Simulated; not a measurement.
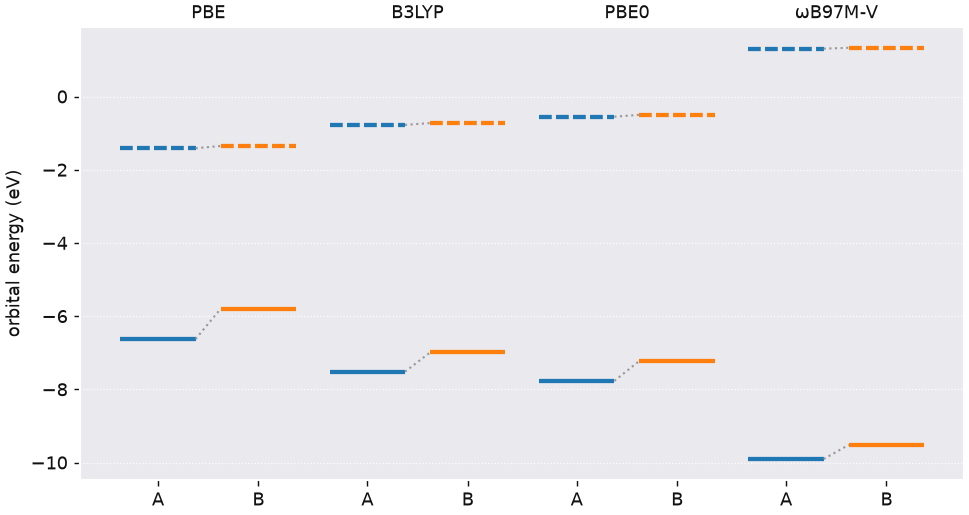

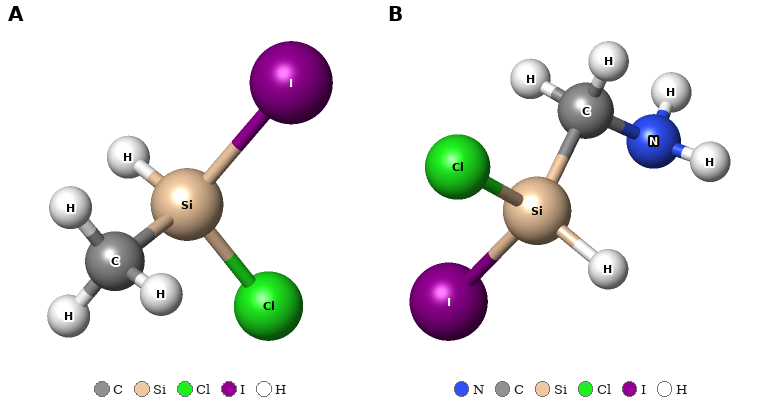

One change: A, CH₄ClISi (SMILES C[Si@H](Cl)I), becomes B, CH₅ClINSi (SMILES NC[Si@@H](Cl)I). H on C is replaced by NH₂. HOMO (solid) and LUMO (dashed) computed in def2-TZVPP at PBE0-D4/def2-TZVP geometries, both minima by their frequencies, gas phase. Empty levels above zero depend strongly on the basis.

Question: What does the change do to HOMO and LUMO?

Answer: PBE: the HOMO rises by 0.83 eV, the LUMO rises by 0.06 eV, and the separation goes from 5.21 to 4.45 eV. B3LYP: the HOMO rises by 0.53 eV, the LUMO rises by 0.05 eV, and the separation goes from 6.74 to 6.27 eV. PBE0: the HOMO rises by 0.55 eV, the LUMO rises by 0.05 eV, and the separation goes from 7.22 to 6.72 eV. ωB97M-V: the HOMO rises by 0.39 eV, the LUMO rises by 0.02 eV, and the separation goes from 11.21 to 10.85 eV.

Question: Do the functionals agree on the effect?

Answer: They agree on the direction for both levels; the HOMO shift lies between 0.39 and 0.83 eV and the LUMO shift between 0.02 and 0.06 eV, while the separations themselves differ by up to 6.4 eV between functionals.

Known limits of this run: core potentials past krypton; spin-orbit coupling is left out, and with I it can shift these values; one conformer of each flexible molecule.
